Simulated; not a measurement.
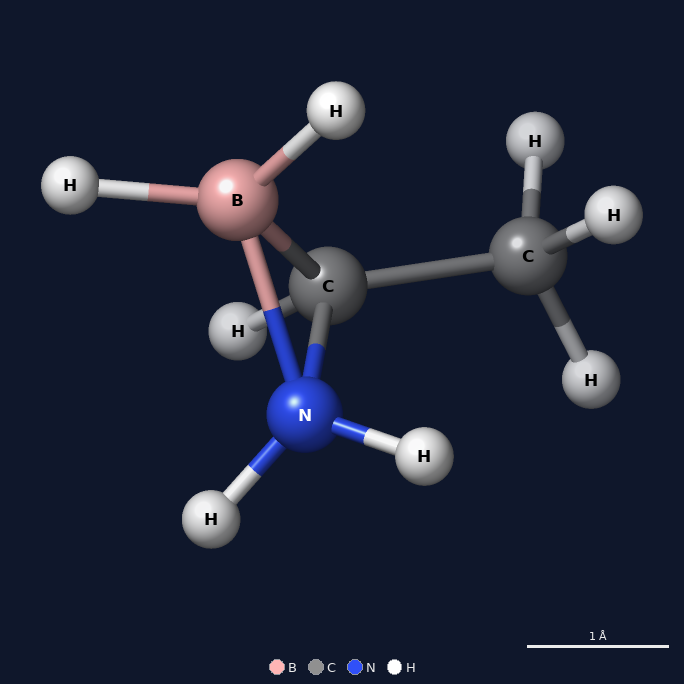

The structure as it stands in the input.

Input file:

```yaml
crystal:
  periodic: [false, false, false]
  atoms:
    - {symbol: B, position_ang: [-1.123335, 0.725214, -0.373037]}
    - {symbol: C, position_ang: [0.380192, 0.286553, -0.297366]}
    - {symbol: C, position_ang: [1.103041, -0.024626, 0.979930]}
    - {symbol: N, position_ang: [-0.609146, -0.763667, -0.709275]}
    - {symbol: H, position_ang: [-1.522973, 1.304833, -1.344003]}
    - {symbol: H, position_ang: [-1.750828, 0.763865, 0.650399]}
    - {symbol: H, position_ang: [1.040754, 0.516117, -1.130104]}
    - {symbol: H, position_ang: [0.396389, -0.278272, 1.775330]}
    - {symbol: H, position_ang: [1.648520, 0.861435, 1.312509]}
    - {symbol: H, position_ang: [1.826253, -0.842195, 0.878070]}
    - {symbol: H, position_ang: [-0.558938, -1.092559, -1.660587]}
    - {symbol: H, position_ang: [-0.752930, -1.511797, -0.047866]}
basis:
  gaussian: {orbitals: def2-SVP}
hamiltonian: {xc: {name: r2SCAN}}
md: {timestep: 0.5 fs, n_steps: 30, ensemble: nvt_nose_hoover, temperature: 1500, initial_velocities: maxwell_boltzmann, seed: 310}
```

It was started with:

```sh
dft run in.yaml --threads 2 --pin off --events-out ev --progress --plain --max-ram 4352MiB
```

What the program printed (its end):

```
mean field -4363.75384484 eV, -160.3649959392 hartree, gradient 3.0e-5 eV, S^2 0.000000; 1 other end points of the search recorded, 0 dependent functions left out
the calculation of the forces begins
reference -4363.75385520 eV, -160.3649963201 hartree; 16, 16 occupied and 80, 80 virtual orbitals, 1106 factors
md step    30: t =    15.00 fs  T =   926.9 K  F+E_penalty+E_count = -4363.75384484 eV  E_kin = 1.198105 eV  conserved = -4362.56545580 eV  (28 SCF iters)
Total energy: -4363.75385520 eV, -160.3649963201 hartree
Atom 0 at    -1.139182     0.731981    -0.374772 Å, force     0.662527     0.027529    -0.740371 eV/Å
Atom 1 at     0.373388     0.252196    -0.237820 Å, force    -0.642028    -0.013025     0.090325 eV/Å
Atom 2 at     1.183196     0.014850     1.039113 Å, force    -0.004902     0.044237    -0.948507 eV/Å
Atom 3 at    -0.695816    -0.786367    -0.823773 Å, force     1.934343    -1.473093    -0.380395 eV/Å
Atom 4 at    -1.480695     1.512292    -1.263308 Å, force     0.045311    -0.333256     0.365443 eV/Å
Atom 5 at    -1.756404     0.550122     0.631673 Å, force    -0.531234     0.217432     0.311685 eV/Å
Atom 6 at     1.001213     0.514717    -1.086860 Å, force     0.212819    -0.020602    -0.315328 eV/Å
Atom 7 at     0.593557     0.083681     1.943589 Å, force    -0.620841    -1.165869     0.540993 eV/Å
Atom 8 at     1.853043     0.823416     1.303658 Å, force     0.232882     1.417007    -0.792859 eV/Å
Atom 9 at     1.982136    -0.737833     0.953030 Å, force    -0.625189    -0.924527     0.337847 eV/Å
Atom 10 at    -0.360663    -1.340662    -1.705179 Å, force    -0.914307     1.769762     1.717516 eV/Å
Atom 11 at    -1.005655    -1.502446    -0.147939 Å, force     0.250620     0.454405    -0.186350 eV/Å
Dipole moment:     0.396475    -0.651174    -0.089819 e Å
```

The calculation finished and met its thresholds.

Timing: the calculation behind this (12 atoms in its input) took 66 s of wall time on 2 threads of Arm Neoverse V2. The host was shared with other jobs. The program was a development build.
